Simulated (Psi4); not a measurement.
**HF/3-21G run of CH2BN (SMILES BC#N)**

Aim: the vertical ionisation energy of CH2BN at HF/3-21G, from 2 runs. 

The results are computed with Psi4 1.11.

3 further runs of the same task are left out: 3 set aside as unsound or not needed.

## (1) Starting point

The species is CH2BN (5 atoms), meant as a singlet with charge 0. SMILES: `BC#N`. Geometry: relaxed at PBE0-D4/def2-TZVP.

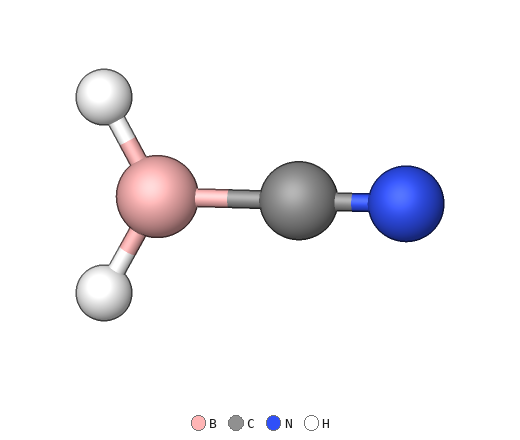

Viewed from a chosen angle; boron pink, carbon grey, nitrogen blue, hydrogen white.

## (2) The energy at HF/3-21G

input.json reads:

```json
{
  "schema_name": "qcschema_input",
  "schema_version": 1,
  "molecule": {
    "schema_name": "qcschema_molecule",
    "schema_version": 2,
    "symbols": ["B", "C", "N", "H", "H"],
    "geometry": [-0.41422797, 0.83393614, -0.64609736, 0.6665064, -1.31657219, 0.92728861, 1.4862696, -2.94721686, 2.12065066, -1.40652315, 0.35413468, -2.60328671, -0.23791652, 2.9366344, 0.12339912],
    "molecular_charge": 0,
    "molecular_multiplicity": 1,
    "fix_symmetry": "c1"
  },
  "driver": "energy",
  "model": {
    "method": "scf",
    "basis": "3-21G"
  },
  "keywords": {
    "puream": true,
    "e_convergence": 1e-09,
    "d_convergence": 1e-08,
    "scf_type": "pk",
    "scf_properties": ["MULLIKEN_CHARGES", "QUADRUPOLE", "DIPOLE"]
  }
}
```

Started as:

```sh
$ psi4 --qcschema input.json -n 1 --memory 1600MB
```

stdout:

```text
Psi4 1.11 release

   => Loading Basis Set <=

    Name: 3-21G
    Role: ORBITAL
    Keyword: BASIS

         ---------------------------------------------------------
                                   SCF
                              RHF Reference
                        1 Threads,   1525 MiB Core
         ---------------------------------------------------------

  ==> Geometry <==

    Molecular point group: c1
    Full point group: C1

    Geometry (in Bohr), charge = 0, multiplicity = 1:

       Center              X                  Y                   Z               Mass
    ------------   -----------------  -----------------  -----------------  -----------------
         B           -0.993113213661     1.975971381333    -1.445797370157    11.009305360000
         C            0.087621156339    -0.174536948667     0.127588599843    12.000000000000
         N            0.907384356339    -1.805181618667     1.320950649843    14.003074004430
         H           -1.985408393661     1.496169921333    -3.402986720157     1.007825032230
         H           -0.816801763661     4.078669641333    -0.676300890157     1.007825032230

  Running in c1 symmetry.

  Rotational constants: A =      7.72246  B =      0.32174  C =      0.30887 [cm^-1]
  Rotational constants: A = 231513.40564  B =   9645.44685  C =   9259.66526 [MHz]
  Nuclear repulsion =   46.207232356449126

  Charge       = 0
  Multiplicity = 1
  Electrons    = 20
  Nalpha       = 10
  Nbeta        = 10

  ==> Algorithm <==

  SCF Algorithm Type is PK.
  DIIS enabled.
  MOM disabled.
  Fractional occupation disabled.
  Guess Type is SAD.
  Energy threshold   = 1.00e-09
  Density threshold  = 1.00e-08
  Integral threshold = 1.00e-12

  ==> Primary Basis <==

  Basis Set: 3-21G
    Blend: 3-21G
    Number of shells: 19
    Number of basis functions: 31
    Number of Cartesian functions: 31
    Spherical Harmonics?: true
    Max angular momentum: 1

  ==> Integral Setup <==

  Using in-core PK algorithm.
   Calculation information:
      Number of atoms:                   5
      Number of AO shells:              19
      Number of primitives:             33
      Number of atomic orbitals:        31
      Number of basis functions:        31

      Integral cutoff                 1.00e-12
      Number of threads:                 1

  Performing in-core PK
  Using 246512 doubles for integral storage.
  We computed 17421 shell quartets total.
  Whereas there are 18145 unique shell quartets.

  ==> DiskJK: Disk-Based J/K Matrices <==

    J tasked:                  Yes
    K tasked:                  Yes
    wK tasked:                  No
    Memory [MiB]:             1144
    Schwarz Cutoff:          1E-12

  Minimum eigenvalue in the overlap matrix is 1.2745697975E-02.
  Reciprocal condition number of the overlap matrix is 3.5003757623E-03.
    Using symmetric orthogonalization.

  ==> Pre-Iterations <==

  SCF Guess: Superposition of Atomic Densities via on-the-fly atomic UHF (no occupation information).

   -------------------------
    Irrep   Nso     Nmo
   -------------------------
     A         31      31
   -------------------------
    Total      31      31
   -------------------------

  ==> Iterations <==

                        Total Energy        Delta E     RMS |[F,P]|

   @RHF iter SAD:  -116.28750936366697   -1.16288e+02   0.00000e+00
   @RHF iter   1:  -117.44689870099002   -1.15939e+00   7.44612e-03 DIIS/ADIIS
   @RHF iter   2:  -117.46110709513063   -1.42084e-02   6.90854e-03 DIIS/ADIIS
   @RHF iter   3:  -117.47977373172718   -1.86666e-02   6.93128e-04 DIIS/ADIIS
   @RHF iter   4:  -117.48030925735918   -5.35526e-04   2.03162e-04 DIIS/ADIIS
   @RHF iter   5:  -117.48034474287367   -3.54855e-05   6.19454e-05 DIIS
   @RHF iter   6:  -117.48035203946006   -7.29659e-06   2.67903e-05 DIIS
   @RHF iter   7:  -117.48035446399814   -2.42454e-06   1.05596e-05 DIIS
   @RHF iter   8:  -117.48035490948146   -4.45483e-07   1.93876e-06 DIIS
   @RHF iter   9:  -117.48035491413368   -4.65222e-09   2.40819e-07 DIIS
   @RHF iter  10:  -117.48035491419994   -6.62510e-11   3.37545e-08 DIIS
   @RHF iter  11:  -117.48035491420140   -1.46372e-12   4.27799e-09 DIIS
  Energy and wave function converged.

  ==> Post-Iterations <==

    Orbital Energies [Eh]
    ---------------------

    Doubly Occupied:

       1A    -15.531882     2A    -11.213433     3A     -7.628289
       4A     -1.256848     5A     -0.823833     6A     -0.620831
       7A     -0.567892     8A     -0.555891     9A     -0.493644
      10A     -0.470259

    Virtual:

      11A      0.026739    12A      0.184919    13A      0.280888
      14A      0.287060    15A      0.334887    16A      0.436417
      17A      0.480651    18A      0.563109    19A      0.643909
      20A      0.670866    21A      1.016017    22A      1.085687
      23A      1.106834    24A      1.170714    25A      1.347395
      26A      1.420824    27A      1.479548    28A      1.500051
      29A      1.515570    30A      1.868812    31A      3.041507

    Final Occupation by Irrep:
              A
    DOCC [    10 ]
    NA   [    10 ]
    NB   [    10 ]

  @RHF Final Energy:  -117.48035491420140

   => Energetics <=

    Nuclear Repulsion Energy =             46.2072323564491256
    One-Electron Energy =                -249.0495711054842900
    Two-Electron Energy =                  85.3619838348337510
    Total Energy =                       -117.4803549142013992

Computation Completed

Properties will be evaluated at   0.000000,   0.000000,   0.000000 [a0]

Properties computed using the SCF density matrix

 Multipole Moments:

 ------------------------------------------------------------------------------------
     Multipole            Electronic (a.u.)      Nuclear  (a.u.)        Total (a.u.)
 ------------------------------------------------------------------------------------

 L = 1.  Multiply by 2.5417464519 to convert [e a0] to [Debye]
 Dipole X            :          0.4862744           -0.8903588           -0.4040844
 Dipole Y            :         -0.9671195            1.7712034            0.8040839
 Dipole Z            :          0.7077759           -1.2960883           -0.5883125
 Magnitude           :                                                    1.0751496

 L = 2.  Multiply by 1.3450342976 to convert [e a0^2] to [Debye ang]
 Quadrupole XX       :        -28.4851544           15.3498703          -13.1352841
 Quadrupole XY       :         28.3212711          -27.6715030            0.6497680
 Quadrupole XZ       :        -23.9292334           22.9452710           -0.9839624
 Quadrupole YY       :        -76.4134128           61.3899286          -15.0234842
 Quadrupole YZ       :         39.6559000          -38.9596298            0.6962702
 Quadrupole ZZ       :        -49.0341862           34.8013991          -14.2327871
 Traceless XX        :         22.8257634          -21.8305291            0.9952343
 Traceless YY        :        -25.1024950           24.2095293           -0.8929658
 Traceless ZZ        :          2.2767316           -2.3790002           -0.1022686

 ------------------------------------------------------------------------------------
  Mulliken Charges: (a.u.)
   Center  Symbol    Alpha    Beta     Spin     Total
       1     B     2.24812  2.24812  0.00000  0.50376
       2     C     3.04928  3.04928  0.00000 -0.09856
       3     N     3.69727  3.69727  0.00000 -0.39455
       4     H     0.50266  0.50266  0.00000 -0.00533
       5     H     0.50266  0.50266  0.00000 -0.00532

   Total alpha = 10.00000, Total beta = 10.00000, Total charge = -0.00000

	total time  =          1 seconds =       0.02 minutes

    Psi4 run time: 0:00:00.62
```

The result, in JSON:

```text
{
 "driver": "energy",
 "model": {
  "method": "scf",
  "basis": "3-21G"
 },
 "success": true,
 "return_result": -117.4803549142014,
 "properties": {
  "calcinfo_nbasis": 31,
  "calcinfo_nmo": 31,
  "calcinfo_nalpha": 10,
  "calcinfo_nbeta": 10,
  "calcinfo_natom": 5,
  "nuclear_repulsion_energy": 46.207232356449126,
  "return_energy": -117.4803549142014,
  "scf_one_electron_energy": -249.0495711054843,
  "scf_two_electron_energy": 85.36198383483375,
  "scf_dipole_moment": [-0.4040843908210925, 0.804083942197916, -0.5883124598770952],
  "scf_total_energy": -117.4803549142014,
  "scf_iterations": 11
 }
}
```

Run time: 1.6 s. Hardware: 1 thread of Intel Xeon Platinum 8488C (Sapphire Rapids), shared host; peak memory 0.18 GiB.

## (3) The doublet cation

ch2bn.xyz reads:

```xyz
5
CH2BN
B     -0.219200     0.441300    -0.341900
C      0.352700    -0.696700     0.490700
N      0.786500    -1.559600     1.122200
H     -0.744300     0.187400    -1.377600
H     -0.125900     1.554000     0.065300
```

run.py reads:

```python
import psi4

psi4.set_memory(1600000000)
psi4.set_num_threads(1)
psi4.core.set_output_file('output.dat', False)

with open('ch2bn.xyz') as f:
    atoms = ''.join(f.readlines()[2:])
m = psi4.geometry('1 2\n' + atoms + 'symmetry c1')

psi4.set_options({
    'basis': '3-21G',
    'reference': 'uhf',
    'puream': True,
    'e_convergence': 1e-09,
    'd_convergence': 1e-08,
    'scf_type': 'pk',
    'maxiter': 200,
})

e_tot, wfn = psi4.energy("hf", return_wfn=True)
print(f'hf energy: {e_tot:.10f} Eh')
```

Started as:

```sh
$ python run.py
```

output.dat:

```text
[...]
  Running in c1 symmetry.
[...]
  Nuclear repulsion =   46.207232349375985
[...]
  Multiplicity = 2
[...]
  Nalpha       = 10
  Nbeta        = 9
[...]
    Number of basis functions: 31
[...]
   @UHF iter   1:  -116.96824718413943   -6.80738e-01   8.26313e-03 ADIIS/DIIS
[...]
   @UHF iter  23:  -117.05376646885296   -3.65219e-12   5.73267e-09 DIIS
[...]
   @S^2 Observed:                7.937434399E-01
[...]
    Orbital Energies [Eh]
    ---------------------
    Alpha Occupied:
       1A    -15.936237     2A    -11.619432     3A     -7.888469
       4A     -1.695313     5A     -1.134100     6A     -0.949823
       7A     -0.931521     8A     -0.876841     9A     -0.858587
      10A     -0.785755
    Alpha Virtual:
      11A     -0.242846    12A     -0.170498    13A     -0.033189
      14A      0.064660    15A      0.107046    16A      0.128948
      17A      0.215438    18A      0.325700    19A      0.410825
      20A      0.444794    21A      0.691337    22A      0.755030
      23A      0.783458    24A      0.825519    25A      1.105718
[...]
  @UHF Final Energy:  -117.05376646885296
   => Energetics <=
    Nuclear Repulsion Energy =             46.2072323493759853
    One-Electron Energy =                -242.3416354403328228
    Two-Electron Energy =                  79.0806366221038672
    Total Energy =                       -117.0537664688529560
  UHF NO Occupations:
  HONO-2 :    8  A 1.9976105
  HONO-1 :    9  A 1.9811394
[...]
 Multipole Moments:
 ------------------------------------------------------------------------------------
     Multipole            Electronic (a.u.)      Nuclear  (a.u.)        Total (a.u.)
 ------------------------------------------------------------------------------------
 L = 1.  Multiply by 2.5417464519 to convert [e a0] to [Debye]
 Dipole X            :          0.5184257           -0.8903588           -0.3719331
 Dipole Y            :         -1.0314441            1.7712034            0.7397594
 Dipole Z            :          0.7545432           -1.2960883           -0.5415451
 Magnitude           :                                                    0.9893681
[...]
```

On the terminal:

```text
hf energy: -117.0537664689 Eh
```

Wall time 1.6 s (1 thread of Intel Xeon Platinum 8488C (Sapphire Rapids), shared host); peak memory 0.18 GiB.

## (4) Results

Level: HF/3-21G.

| quantity | value |
| --- | --- |
| singlet CH2BN: total energy | -117.48035 Eh |
| singlet CH2BN: dipole moment | 2.73 D |
| singlet CH2BN: HOMO energy | -12.80 eV |
| singlet CH2BN: LUMO energy | 0.73 eV |
| singlet CH2BN: HOMO–LUMO gap | 13.52 eV |
| doublet cation: total energy | -117.05377 Eh |
| doublet cation: HOMO energy (highest over α and β) | -21.25 eV |
| doublet cation: LUMO energy (lowest over α and β) | -10.60 eV |
| doublet cation: ⟨S²⟩ | 0.794 |
| vertical ionisation energy (to the doublet cation) | 11.608 eV |

Removing an electron at fixed nuclei costs 11.61 eV (268 kcal/mol). The negative HOMO energy of the first species, 12.80 eV, lies 1.19 eV above that difference. Mulliken charges (singlet CH2BN) run from -0.39 on N3 to +0.50 on B1; they depend strongly on the basis.
